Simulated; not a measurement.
A series of calculations on GePH6Cl

### Relaxation

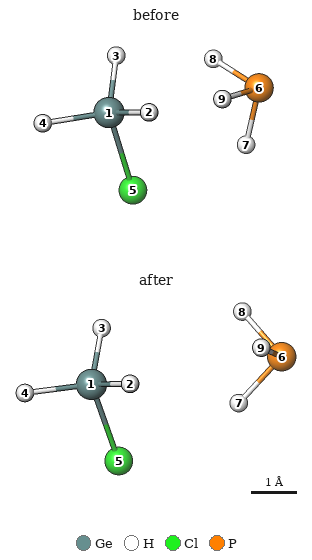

The structure of GePH₆Cl before (top) and after (bottom) a relaxation, at one scale.

The picture is a ball-and-stick view, seen at a tilt.

The run was meant to prepare an end point of a later path (reaction) calculation, from a guessed geometry; whether the relaxed structure still is that end point isn't judged here.

These are results of an electronic-structure code, RKS PBE/def2-SVP, not measurements.

Input file:
```yaml
crystal:
  periodic: [false, false, false]
  atoms:
    - { symbol: Ge, position_ang: [-0.060803, 0.138083, -0.030281] }
    - { symbol: H, position_ang: [-0.179779, 0.074402, 1.510391] }
    - { symbol: H, position_ang: [1.395066, -0.029121, -0.509376] }
    - { symbol: H, position_ang: [-0.68932, 1.437453, -0.603468] }
    - { symbol: Cl, position_ang: [-1.305373, -1.456158, -0.851832] }
    - { symbol: P, position_ang: [1.34287, -2.735005, 1.376765] }
    - { symbol: H, position_ang: [0.215593, -3.204347, 0.623317] }
    - { symbol: H, position_ang: [1.935047, -2.108667, 0.22773] }
    - { symbol: H, position_ang: [0.650499, -1.567541, 1.811456] }
basis:
  gaussian: { orbitals: def2-SVP }
hamiltonian:
  xc: pbe
relax:
  f_tol: 0.03
  max_steps: 50
output:
  orbitals: {}
```

Run as
```bash
dft run input.yaml --threads 2 --pin off --max-ram 3072MiB --backend cpu --events-out ev --progress --plain --runs-dir out
```

> Summarise the run.

After 11 accepted moves (12 points after the start) the energy has fallen by 28.4 kJ/mol. The largest force component goes from 0.84 to 0.0057 eV/Å. The line search rejected the trial step at point 4 of the run, counted from 0. The forces were under the threshold at step 9 (counted from 0), but the run went on from there. The largest move after the best rigid fit is that of H9, 0.95 Å. Largest moves by element: H 0.95 Å, P 0.58 Å, Ge 0.43 Å, Cl 0.35 Å. Near-neighbour distances that change, for instance: Ge1–P6 3.494 → 4.444 Å, P6–H7 1.435 → 1.441 Å, P6–H8 1.436 → 1.442 Å, Ge1–H3 1.542 → 1.547 Å. Bond angles that change, for instance: H4–Ge1–Cl5 104.0° → 107.0°, H8–P6–H9 95.0° → 92.2°, H3–Ge1–Cl5 110.0° → 107.5°. Cost: 13 s on 2 threads of Intel(R) Xeon(R) 6975P-C (Granite Rapids), with other jobs on the host, peak memory 0.16 GiB.

### Relaxation

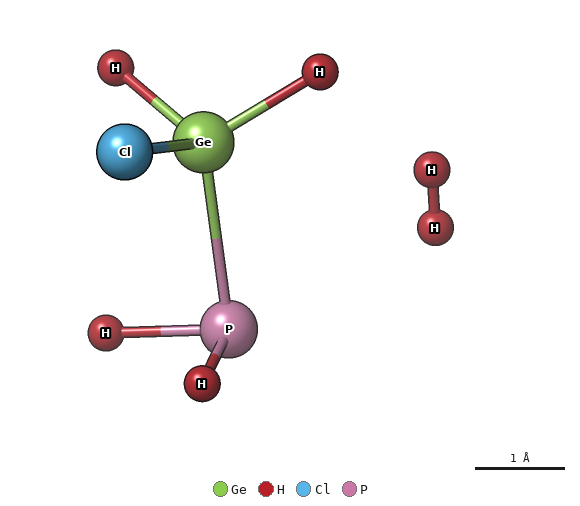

This is the input geometry for a relaxation of GePH6Cl. The picture is a ball-and-stick view, seen from a free direction.

The run was meant to prepare an end point of a later path (reaction) calculation, from a guessed geometry; whether the relaxed structure still is that end point isn't judged here.

These are results of RKS PBE/def2-SVP, not measurements.

Input file:
```yaml
crystal:
  periodic: [false, false, false]
  atoms:
    - { symbol: Ge, position_ang: [0.217743, -0.58137, -0.363993] }
    - { symbol: H, position_ang: [-0.041234, 0.208112, 2.26999] }
    - { symbol: H, position_ang: [1.327898, 0.100682, -1.215804] }
    - { symbol: H, position_ang: [-0.633639, 0.501973, 0.347536] }
    - { symbol: Cl, position_ang: [-1.165397, -1.501799, -1.799861] }
    - { symbol: P, position_ang: [1.084849, -2.177183, 1.033119] }
    - { symbol: H, position_ang: [0.154177, -3.171916, 0.564124] }
    - { symbol: H, position_ang: [2.068515, -2.542148, 0.041004] }
    - { symbol: H, position_ang: [0.290888, -0.28725, 2.678585] }
basis:
  gaussian: { orbitals: def2-SVP }
hamiltonian:
  xc: pbe
relax:
  f_tol: 0.03
  max_steps: 50
output:
  orbitals: {}
```

Command:
```bash
dft run input.yaml --threads 2 --pin off --max-ram 3072MiB --backend cpu --events-out ev --progress --plain --runs-dir out
```

What does the optimiser find from here?

Answer. After 16 accepted moves (18 points after the start) the energy has fallen by 6.80 kcal/mol. Largest force component: 1.4 eV/Å at the start, 0.015 eV/Å at the end. The line search rejected the trial steps at points 8, 11 of the run, counted from 0. The forces were under the threshold at step 10 (counted from 0), but the run went on from there. The largest move after the best rigid fit is that of H2, 1.23 Å. By element the largest moves are H 1.23 Å, Cl 0.69 Å, Ge 0.39 Å, P 0.29 Å. Among the contacts that change: H2–H9 0.723 → 0.770 Å, Ge1–P6 2.291 → 2.337 Å, Ge1–H3 1.557 → 1.551 Å. Among the angles between lasting bonds that change: H4–Ge1–P6 114.5° → 109.8°, H4–Ge1–Cl5 104.3° → 107.1°, Ge1–P6–H8 90.9° → 92.9°. Among other motions, groups turn about Ge1–P6 by about 35°.

Step by step:

```csv
step,"E − E(0), kcal/mol","largest force component, eV/Å",note
0,0.00,1.3540,
1,-3.76,0.1375,
2,-4.96,0.0916,
3,-5.67,0.0882,
4,-6.20,0.1815,
5,-6.56,0.0622,
6,-6.63,0.0638,
7,-6.65,0.1703,
8,-6.64,0.2827,rejected
9,-6.71,0.0634,
10,-6.75,0.0230,
11,-5.67,0.9878,rejected
12,-6.76,0.0121,
13,-6.77,0.0448,
14,-6.78,0.0477,
15,-6.79,0.0351,
16,-6.79,0.0249,
17,-6.79,0.0396,
18,-6.80,0.0149,
```

Final geometry:

```xyz
9

Ge    0.2101   -0.6209   -0.7535
H    -0.0366    0.3351    3.4951
H     1.2945    0.2551   -1.4332
H    -0.8564    0.2571   -0.0488
Cl   -0.8110   -1.7176   -2.3544
P     1.2095   -2.0534    0.7996
H     0.0326   -2.8774    0.9030
H     1.7934   -2.8790   -0.2273
H     0.4678   -0.1498    3.1742
```

After the run, drawn alike:

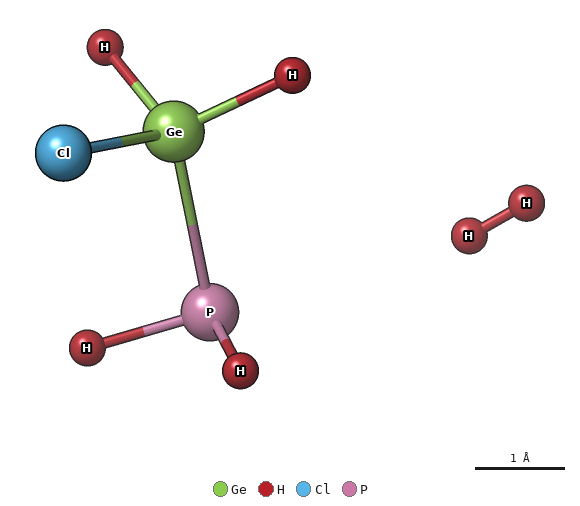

### Path

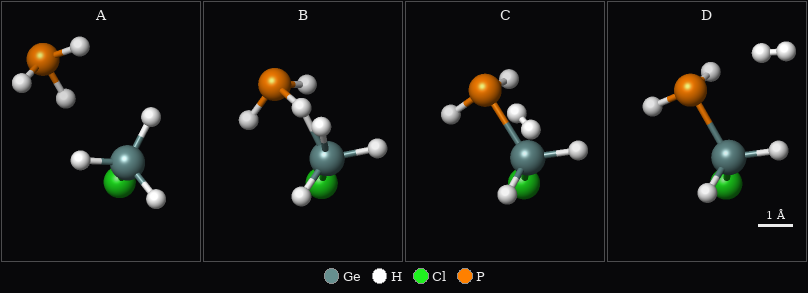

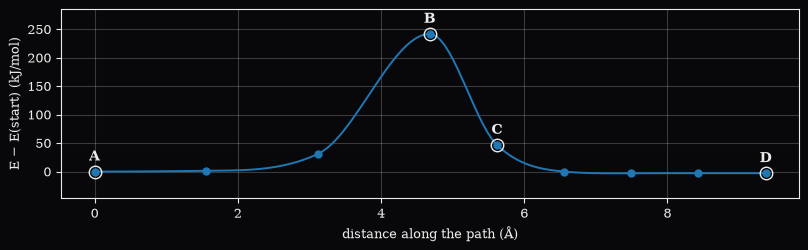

A search for the minimum-energy path of GePH$_{6}$Cl, made up at the start of GeH$_{3}$Cl and PH3 by the nudged elastic band. Images are numbered from 0 (start) to 8 (end). Frames A to D are images 0, 3, 4, 8. Style: ball-and-stick. Shown from a free direction.

Computed with RKS PBE/def2-SVP. Settings: 7 movable images; climbing image; force threshold 0.05 eV/Å; iteration limit 60; starting path through a guess of the saddle point.

Question: Read off the barrier and say what moves.

Answer: The highest point, image 3, lies 241.9 kJ/mol above the start and 244.7 kJ/mol above the end; the end is at −2.8 kJ/mol relative to the start. Breaking: Ge–H (1.55 → 4.36 Å), H–P (1.44 → 3.13 Å). Forming: Ge–P (4.44 → 2.34 Å), H–H (3.21 → 0.77 Å). The band is converged. At the top, the vibrational analysis gives one imaginary mode (1308i cm⁻¹), as a transition state must have.

Limits of the set-up: the start holds two separate molecules, 3.0 Å apart at their closest, whose relative position is a soft coordinate and is computed without a dispersion correction.
